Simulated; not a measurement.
# Quasi-harmonic thermodynamics of AgC (hypothetical, P4/mmm)

Wanted: α(T), C_P(T) and B(T) of AgC (hypothetical) in the quasi-harmonic approximation. The crystal structure is hypothetical: it was made by swapping elements on a known structure type.

Program: an electronic-structure code. Level of theory: DFT PBEsol, scalar-relativistic, plane waves, PAW. Results are calculated unless marked as measured.

**1. The starting structure**

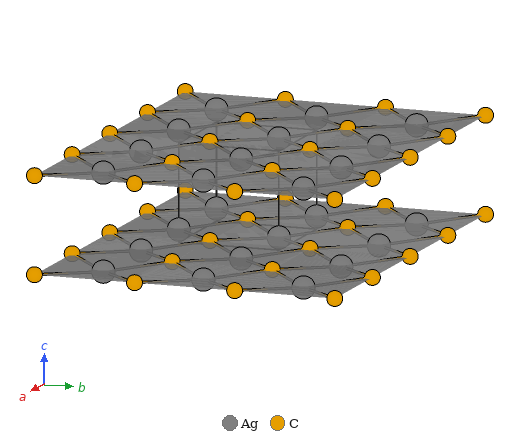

The cell as given, slightly off an axis (silver grey, carbon orange). 3×2×2 cells are drawn. Some periodic images of atoms are drawn too.

**2. A first coarse run**

Before spending time, one coarse run tells the gap and the pressure of the starting cell.

The input, input.yaml:

```yaml
crystal:
  lattice:
    - [3.41423, 0.0, 0.0]
    - [0.0, 3.41423, 0.0]
    - [0.0, 0.0, 3.23463]
  atoms:
    - { symbol: Ag, position: [0.0, 0.0, 0.127415] }
    - { symbol: C, position: [0.5, 0.5, 0.162585] }
kpoints:
  mp_grid: { grid: [6, 6, 6] }
hamiltonian:
  xc: pbesol
scf:
  occupations: { method: gaussian, width: 0.1 }
output:
  forces: true
  stress: true
  eigenvalues: true
```

Launch:

```bash
$ dft run input.yaml --threads 4 --pin off --max-ram 8192MiB --backend cpu --events-out ev --progress --plain --runs-dir out
```

Numbers of over 12 decimals in the logs are rounded to 6 here.

The program printed:

```text
Engine: dft, aarch64-unknown-linux-gnu
Pseudopotentials: kind: paw
Pseudopotential: Ag, paw, valence charge 19, recommended cutoff 420 eV (normal), Ag.paw
Pseudopotential: C, paw, valence charge 4, recommended cutoff 420 eV (normal), C.paw
Functional definition: PBEsol
  exchange = pbesol_x
  correlation = pbesol_c
Crystal: 2 atoms, lattice volume = 37.706 Å³
Basis set: ecut = 420 eV, 727 PW (Γ), exchange–correlation on 48×48×48 points (8 copies of the dense FFT grid, shifted against one another)
Bands: 16, of which v1, the nominal top of the filled ones, is band 12 counted from 1 (11 counted from 0)
Symmetry: 8 space group operations
Space group: P4mm (ITA 99), of the structure as read, at distance tolerance 3.4e-5 Å
k-points: 40 of 216 (time reversal used)
Non-local potential: Ag, projectors of the file, l = 0: 3, l = 1: 2, l = 2: 2, l = 3: 1
Non-local potential: C, projectors of the file, l = 0: 2, l = 1: 2, l = 2: 1
PAW form: soft (Blöchl's): semilocal exchange-correlation on the pseudo side does not see the compensation charge
PAW frozen core: Ag, regenerated for the run's functional, and the local potential with it (the file was generated under x = pbe(κ = 0.804, μ = 0.219515), c = pbe(β = 0.066725))
PAW frozen core: C, regenerated for the run's functional, and the local potential with it (the file was generated under x = pbe(κ = 0.804, μ = 0.219515), c = pbe(β = 0.066725))
PAW one-centre angular grid: Ag, 590 points (default); XC on 64 Gauss nodes
PAW one-centre angular grid: C, 110 points (default); XC on 64 Gauss nodes
Initial density: superposition of atomic densities (neutral atoms: chi_scale 0, normalization atom), corrected by the library's trained network
Initial wavefunctions: pseudopotential atomic-orbital guess
Functional: x = pbesol(κ = 0.804, μ = 0.123457), c = pbesol(β = 0.046)
SCF iter   1: F=—  HF=-7763.425832 eV  |F-HF|=—  |Δ(HF+E_count)|=         —  Δρ=1.21e-2  dr2=6.54e-2  ethr=1.77e-3  ⟨swp⟩=5.0  Hψ=2823  notcnv=0
preconditioner: auto → LDOS  [metal: Δε(μ)=0.031 eV  Ē_g=9.687 eV  σ=0.100 eV  W_gap=0.17  n_scr=6 (ndim 8)  ℏωp=23.4 eV  f_vac=0.013  D(μ)=2.03/eV (n_scr^D=18)  β→1.0]
SCF iter   2: F=—  HF=-7763.412475 eV  |F-HF|=—  |Δ(HF+E_count)|=   1.34e-2  Δρ=7.99e-3  dr2=2.37e-2  ethr=2.84e-4  ⟨swp⟩=3.0  Hψ=1438  notcnv=0  defer=7
preconditioner: auto → none  [metal: Δε(μ)=0.039 eV  Ē_g=9.711 eV  σ=0.100 eV  W_gap=0.22  n_scr=6 (ndim 8)  ℏωp=23.4 eV  f_vac=0.010  D(μ)=2.08/eV (n_scr^D=18)  β→0.5]
SCF iter   3: F=—  HF=-7763.428191 eV  |F-HF|=—  |Δ(HF+E_count)|=   1.57e-2  Δρ=1.45e-2  dr2=1.08e-1  ethr=1.03e-4  ⟨swp⟩=2.0  Hψ=1224  notcnv=0  defer=7  recentre
SCF iter   4: F=—  HF=-7763.408242 eV  |F-HF|=—  |Δ(HF+E_count)|=   1.99e-2  Δρ=1.52e-3  dr2=5.39e-4  ethr=1.03e-4  ⟨swp⟩=2.2  Hψ=1390  notcnv=0  defer=4
SCF iter   5: F=—  HF=-7763.408292 eV  |F-HF|=—  |Δ(HF+E_count)|=   5.02e-5  Δρ=2.44e-4  dr2=1.59e-5  ethr=2.34e-6  ⟨swp⟩=2.4  Hψ=1071  notcnv=0  defer=4
SCF iter   6: F=—  HF=-7763.408305 eV  |F-HF|=—  |Δ(HF+E_count)|=   1.33e-5  Δρ=5.00e-5  dr2=7.47e-7  ethr=6.89e-8  ⟨swp⟩=2.5  Hψ=904  notcnv=0  defer=4
SCF iter   7: F=-7763.408305 eV  HF=-7763.408305 eV  |F-HF|=5.01e-8  |Δ(HF+E_count)|=   2.57e-7  Δρ=1.10e-5  dr2=5.91e-8  ethr=4.35e-10  ⟨swp⟩=5.7  Hψ=2757  notcnv=0
SCF 1 converged in 7 iterations: F = -7763.408305 eV  dr2 = 5.91e-8
  greatest PAW one-centre occupation: 1.001 electrons in one spin orbital (limit 2), on the Ag atom at site 0 (counted from 0), in its partial waves of l = 0
SCF converged after 7 iterations
Free energy (F): -7763.408305 eV
Harris-Foulkes:  -7763.408305 eV  (|F-HF|=5.01e-8)
Internal energy: -7763.397578 eV  (E = F + TS)
E sigma→0 (E₀):  -7763.402941 eV
Entropy (-TS):   -0.010728 eV (-5.364 meV/atom)
Fermi energy:    7.421245 eV
--- Per-component energies (eV) ---
  E_band       = -401.959721
  E_kinetic    = 596.488401
  E_local      = -3225.269236  (includes V_loc(G=0)·N_el)
  E_nonlocal   = 110.499699
  E_hartree    = 1407.746363
  E_xc         = -224.566582
  E_vxc        = -284.626133  (∫ρ·V_xc dr)
  E_paw        = -3927.426592  (= ΣΔE_a)
  E_vpaw       = -414.533493  (= ΣTr[D̂ρ^β])
  E_aug_tail   = 0.000288  (compensation charges beyond the density's cutoff)
  E_ewald      = -2501.213758
  E_core_change = 0.343840  (= ΣΔE_core)
  E_smearing   = -0.010728  (= −TS)
  E_closure    = -0.000000  (closes the sum)
  Σ components = -7763.408305   (vs F -7763.408305, Δ=0.00e0)
--- Forces (eV/Å), atoms counted from 1 ---
  atom   1  Ag    -0.00000000     0.00000000    -0.00154083
  atom   2  C     -0.00000000     0.00000000     0.00156554
  max |Σ_I F_I| component: 2.47e-5 eV/Å
--- Stress (GPa, compression-positive) ---
      -23.707566       0.000000      -0.000000
        0.000000     -23.707566       0.000000
       -0.000000       0.000000     -10.436308
  P = ⅓ Tr σ = -19.2838 GPa (-192.838 kbar)
--- Band table (eV; the first three rows and the last of 40) ---
  k-point 0: bands = [... 8 lower, 4.1933, 4.1933, 7.4436, 7.4436, 8.5217, 10.0565, 18.7146, 18.8195]
  k-point 1: bands = [... 8 lower, 4.0884, 4.0884, 7.5532, 7.5532, 7.5552, 10.5223, 17.9641, 19.0435]
  k-point 2: bands = [... 8 lower, 3.8933, 4.0672, 6.0129, 7.7654, 7.7654, 11.4945, 15.5806, 19.7469]
  k-point 39: bands = [... 8 lower, 4.4791, 5.5621, 5.8911, 5.8911, 6.8953, 13.0243, 13.2772, 16.4288]
```

Elapsed: 1.3 s, on 4 threads of Arm Neoverse V1, shared host; peak memory 0.3 GiB.

In the SCF lines HF is the Harris–Foulkes energy and dr2 the Hartree energy of the density residual, in eV; the loop may stop once dr2 is under the threshold and the program's other checks hold. Hψ counts applications of the Hamiltonian.

This step gave:

| Quantity | Value |
| --- | --- |
| pressure | -19.28 GPa |
| volume per atom | 18.85 Å³ |
| gap on the k-mesh | 0 eV |

The start is under -19 GPa at this level and looks like a metal on this mesh.

**3. A loose first relaxation**

The start is far from rest, so a relaxation with loose thresholds first brings it near the minimum.

input.yaml: that of step 2 with these lines changed.

```diff
@@ -18 +18,6 @@
   eigenvalues: true
+relax:
+  adjacent_minimum: "off"
+  f_tol: 0.05
+  max_steps: 80
+  cell: { stress_tol: 0.5 }
```

The program printed:

```text
[...]
Crystal: 2 atoms, lattice volume = 37.706 Å³
Basis set: ecut = 420 eV, 727 PW (Γ), exchange–correlation on 48×48×48 points (8 copies of the dense FFT grid, shifted against one another)
Bands: 16, of which v1, the nominal top of the filled ones, is band 12 counted from 1 (11 counted from 0)
Symmetry: 8 space group operations
[...]
k-points: 40 of 216 (time reversal used)
[...]
SCF iter   1: F=—  HF=-7763.425832 eV  |F-HF|=—  |Δ(HF+E_count)|=         —  Δρ=1.21e-2  dr2=6.54e-2  ethr=1.77e-3  ⟨swp⟩=5.0  Hψ=2823  notcnv=0
[...]
SCF iter   7: F=-7763.408305 eV  HF=-7763.408305 eV  |F-HF|=5.04e-8  |Δ(HF+E_count)|=   2.57e-7  Δρ=1.10e-5  dr2=5.94e-8  ethr=4.35e-10  ⟨swp⟩=5.7  Hψ=2757  notcnv=0
SCF 1 converged in 7 iterations: F = -7763.408305 eV  dr2 = 5.94e-8
[...]
relax step   1: F+E_penalty+E_count = -7763.40830536 eV  Δ(F+E_penalty+E_count) = +0.000e0 eV  max|allowed force component| = 1.553e-3 eV/Å  Δτ_max = 0.0000 Å  P = -19.284 GPa  Ω = 37.706 Å³  (7 SCF iters, dr2 threshold 1.00e-7 eV, accepted)
Crystal: 2 atoms, lattice volume = 33.045 Å³
Basis set: ecut = 420 eV, 651 PW (Γ), exchange–correlation on 48×48×48 points (8 copies of the dense FFT grid, shifted against one another)
[...]
iter 1 solved again at ethr=1.93e-3 eV; its pass at ethr=3.10e-3 eV (dr2=4.43e-1 eV) is discarded
[...]
SCF iter   6: F=-7763.965799 eV  HF=-7763.965799 eV  |F-HF|=1.03e-8  |Δ(HF+E_count)|=   2.81e-7  Δρ=2.09e-5  dr2=9.70e-8  ethr=8.70e-10  ⟨swp⟩=6.2  Hψ=2856  notcnv=0
SCF 2 converged in 6 iterations: F = -7763.965799 eV  dr2 = 9.70e-8
relax step   2: F+E_penalty+E_count = -7763.96579921 eV  Δ(F+E_penalty+E_count) = -5.575e-1 eV  max|allowed force component| = 3.375e-2 eV/Å  Δτ_max = 0.0083 Å  P = -16.010 GPa  Ω = 33.045 Å³  energy of the carried Pulay correction = +4.294e-3 eV  (6 SCF iters, dr2 threshold 2.00e-7 eV, accepted)
Crystal: 2 atoms, lattice volume = 28.574 Å³
Basis set: ecut = 420 eV, 563 PW (Γ), exchange–correlation on 48×48×48 points (8 copies of the dense FFT grid, shifted against one another)
[...]
SCF iter   7: F=-7764.320265 eV  HF=-7764.320265 eV  |F-HF|=3.45e-10  |Δ(HF+E_count)|=   6.03e-9  Δρ=3.33e-6  dr2=1.73e-9  ethr=8.70e-10  ⟨swp⟩=4.1  Hψ=2080  notcnv=0
SCF 3 converged in 7 iterations: F = -7764.320265 eV  dr2 = 1.73e-9
relax step   3: F+E_penalty+E_count = -7764.32026521 eV  Δ(F+E_penalty+E_count) = -3.545e-1 eV  max|allowed force component| = 8.163e-2 eV/Å  Δτ_max = 0.0116 Å  P = -6.747 GPa  Ω = 28.574 Å³  energy of the carried Pulay correction = +8.939e-3 eV  (7 SCF iters, dr2 threshold 2.00e-7 eV, accepted)
[...]
relax step   4: F+E_penalty+E_count = -7764.39392138 eV  Δ(F+E_penalty+E_count) = -7.366e-2 eV  max|allowed force component| = 5.050e-2 eV/Å  Δτ_max = 0.0109 Å  P = +1.231 GPa  Ω = 26.149 Å³  energy of the carried Pulay correction = +1.156e-2 eV  (6 SCF iters, dr2 threshold 2.00e-7 eV, accepted)
[...]
relax step   5: F+E_penalty+E_count = -7764.43383068 eV  Δ(F+E_penalty+E_count) = -3.991e-2 eV  max|allowed force component| = 4.970e-2 eV/Å  Δτ_max = 0.0087 Å  P = +1.329 GPa  Ω = 25.252 Å³  energy of the carried Pulay correction = +1.239e-2 eV  (6 SCF iters, dr2 threshold 2.00e-7 eV, accepted)
[...]
relax step   6: F+E_penalty+E_count = -7764.44267404 eV  Δ(F+E_penalty+E_count) = -8.843e-3 eV  max|allowed force component| = 4.519e-2 eV/Å  Δτ_max = 0.0181 Å  P = +1.990 GPa  Ω = 24.589 Å³  energy of the carried Pulay correction = +1.297e-2 eV  (6 SCF iters, dr2 threshold 2.00e-7 eV, accepted)
[...]
relax step   7: F+E_penalty+E_count = -7764.45020611 eV  Δ(F+E_penalty+E_count) = -7.532e-3 eV  max|allowed force component| = 8.336e-3 eV/Å  Δτ_max = 0.0292 Å  P = -0.057 GPa  Ω = 25.148 Å³  energy of the carried Pulay correction = +1.240e-2 eV  (6 SCF iters, dr2 threshold 2.00e-7 eV, accepted)
[...]
relax step   8: F+E_penalty+E_count = -7764.45200171 eV  Δ(F+E_penalty+E_count) = -1.796e-3 eV  max|allowed force component| = 2.597e-3 eV/Å  Δτ_max = 0.0074 Å  P = -0.046 GPa  Ω = 24.999 Å³  energy of the carried Pulay correction = +1.252e-2 eV  (6 SCF iters, dr2 threshold 2.00e-7 eV, accepted)
[...]
relax step   9: F+E_penalty+E_count = -7764.45241825 eV  Δ(F+E_penalty+E_count) = -4.165e-4 eV  max|allowed force component| = 1.298e-3 eV/Å  Δτ_max = 0.0012 Å  P = +0.008 GPa  Ω = 25.040 Å³  energy of the carried Pulay correction = +1.249e-2 eV  (6 SCF iters, dr2 threshold 2.00e-7 eV, accepted)
Basis set: ecut = 420 eV, 505 PW (Γ), exchange–correlation on 48×48×36 points (8 copies of the dense FFT grid, shifted against one another)
[...]
SCF iter   6: F=-7764.448484 eV  HF=-7764.448484 eV  |F-HF|=9.09e-13  |Δ(HF+E_count)|=  6.37e-12  Δρ=9.17e-8  dr2=1.20e-12  ethr=1.00e-12  ⟨swp⟩=2.0  Hψ=1748  notcnv=0
SCF 10 converged in 6 iterations: F = -7764.448484 eV  dr2 = 1.20e-12
relax step  10: F+E_penalty+E_count = -7764.44848351 eV  Δ(F+E_penalty+E_count) = +3.935e-3 eV  max|allowed force component| = 1.287e-3 eV/Å  Δτ_max = 0.0000 Å  P = -0.164 GPa  Ω = 25.040 Å³  stress off target by 3.83e-1 GPa  SCF on the basis re-selected at this cell (its energy is not comparable with the rows above)  (6 SCF iters)
basis re-selected at this cell: Δ(F+E_penalty+E_count) = +3.935e-3 eV, ΔP = -0.172 GPa vs the last step (what re-selecting the basis moved, of the pressure what is left beyond the Pulay correction that the steps carried, after the strain that the cell walked since its last selection, with what the two solves' SCF thresholds leave and, on support functions, any second-order correction that the steps lacked; it is no measure of the basis error at this ecutwfc). The dense FFT grid was sized anew with the basis: this SCF ran on 24×24×18 points, the steps before it on 24×24×24, so part of this shift can come from that change (see relax.cell in the input reference). [rest of the remark cut]
SCF converged after 6 iterations
Free energy (F): -7764.448484 eV
[...]
Internal energy: -7764.441341 eV  (E = F + TS)
E sigma→0 (E₀):  -7764.444912 eV
Entropy (-TS):   -0.007142 eV (-3.571 meV/atom)
Fermi energy:    14.331677 eV
[...]
--- Forces (eV/Å), atoms counted from 1 ---
  atom   1  Ag    -0.00000000    -0.00000000     0.00128698
  atom   2  C     -0.00000000    -0.00000000    -0.00128714
  max |Σ_I F_I| component: 1.64e-7 eV/Å
--- Stress (GPa, compression-positive) ---
       -0.054324       0.000000      -0.000000
        0.000000      -0.054324       0.000000
       -0.000000       0.000000      -0.383296
  P = ⅓ Tr σ = -0.1640 GPa (-1.640 kbar)
--- Band table (eV; the first three rows and the last of 40) ---
  k-point 0: bands = [... 8 lower, 10.4395, 10.4395, 13.5829, 13.5829, 17.0629, 18.7778, 26.8632, 29.5363]
  k-point 1: bands = [... 8 lower, 9.9903, 9.9903, 13.9204, 13.9204, 15.3959, 19.0811, 27.0133, 29.9502]
  k-point 2: bands = [... 8 lower, 9.4017, 9.5028, 12.9182, 14.5181, 14.5181, 19.9263, 27.1168, 27.4586]
  k-point 39: bands = [... 8 lower, 11.0522, 12.2097, 12.2238, 12.2238, 13.5087, 20.2476, 24.0775, 24.7349]
--- Relaxed structure (9 steps of the walk, 9 accepted, 1 SCFs on fresh bases) ---
  F+E_penalty+E_count = -7764.44848351 eV   max|allowed force component| = 1.287e-3 eV/Å   (the final SCF, on the basis selected at the relaxed cell)
  cell:  # Å, volume = 25.0395 Å³
    - [3.098659, 0, -1.5481974536283297e-16]
    - [0, 3.098659, 0]
    - [-1.4667570519355181e-16, 0, 2.607825]
  atoms:
    - { symbol: Ag, position: [3.157892819950757e-18, 0, 0.144571] }
    - { symbol: C, position: [0.5, 0.5, 0.145429] }
```

The job ended after 6.8 s (4 threads; peak memory 0.33 GiB; 24 s of CPU time).

Relaxation path:

```
step  energy less that of the first step (eV)  largest force component (eV/Å)  pressure (GPa)  volume (Å³)
   1                                   0.0000                          0.0016          -19.28        37.71
   2                                  -0.5575                          0.0338          -16.01        33.05
   3                                  -0.9120                          0.0816           -6.75        28.57
   4                                  -0.9856                          0.0505            1.23        26.15
   5                                  -1.0255                          0.0497            1.33        25.25
   6                                  -1.0344                          0.0452            1.99        24.59
   7                                  -1.0419                          0.0083           -0.06        25.15
   8                                  -1.0437                          0.0026           -0.05        25.00
   9                                  -1.0441                          0.0013            0.01        25.04
 10*                                  -1.0402                          0.0013           -0.16        25.04
```

Relaxation steps marked * repeat the geometry before them on a plane-wave basis chosen anew for their cell, so energy and pressure can jump there.

Forces are held to the 8 operations that the run works with; a distortion that breaks them can't arise in this run.

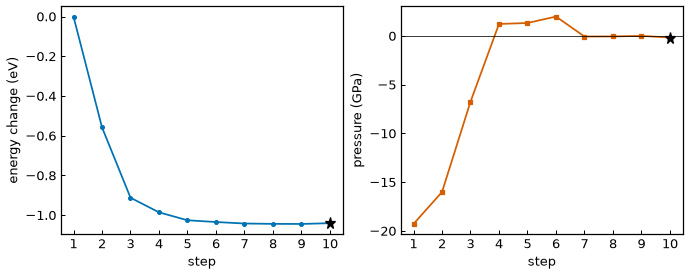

Energy and pressure along the relaxation. Stars mark steps on a basis chosen anew.

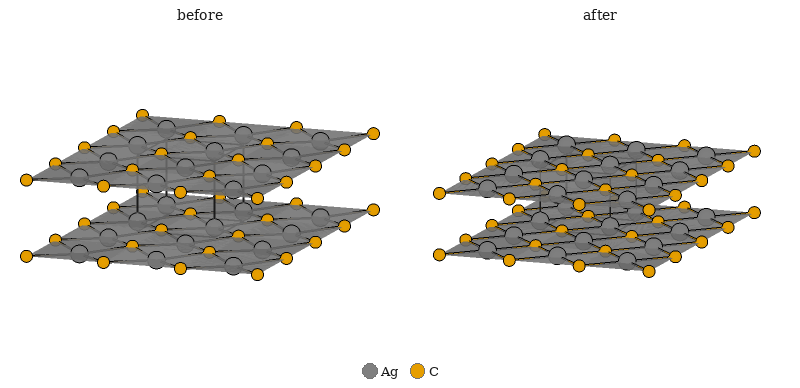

Before and after, at one scale.

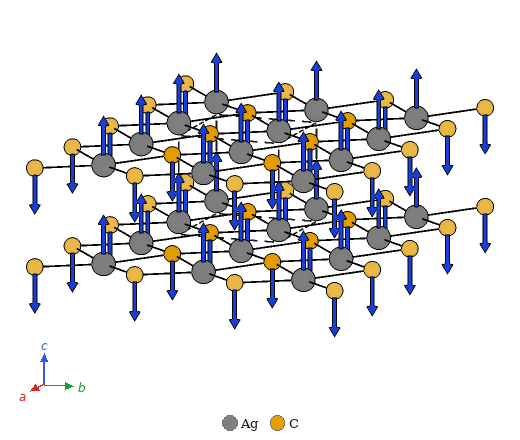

Displacements in the relaxation, exaggerated, measured against the changing cell; the longest in the cell stands for 0.04 Å. 3×2×2 cells are drawn. Some periodic images of atoms are drawn too.

```csv
cell as run,before,after,change
a (Å),3.414,3.099,-9.2 %
b (Å),3.414,3.099,-9.2 %
c (Å),3.235,2.608,-19.4 %
volume (Å³/atom),18.85,12.52,-33.6 %
```

The atoms that moved most (Å, as changes of fractional coordinates times the final cell):

| atom | dx | dy | dz | length |
| --- | --- | --- | --- | --- |
| Ag1 | 0.000 | 0.000 | 0.045 | 0.045 |
| C2 | 0.000 | 0.000 | -0.045 | 0.045 |

Final coordinates:

```xyz
2
Lattice="3.0987 0.0000 0.0000 0.0000 3.0987 0.0000 0.0000 0.0000 2.6078" Properties=species:S:1:pos:R:3 pbc="T T T"
Ag    0.0000    0.0000    0.3770
C     1.5493    1.5493    0.3793
```

This step gave:

| Quantity | Value |
| --- | --- |
| pressure | -0.1640 GPa |
| volume per atom | 12.52 Å³ |

The relaxation ends with a largest force component of 0.0013 eV/Å and a pressure of -0.16 GPa.

[end of part 1 of 3]

[Logs are printed without paths, hosts, clocks, repeated set-up lines and the standing remarks that a program may print on its own settings, such as how far it seeks lower states.]

[Hosts, paths, dates, database ids (printed as entryN), source tags and the programs' standing remarks are cut or masked in the printed files.]

[A step with changed settings may run another functional than the one named; its input shows which.]
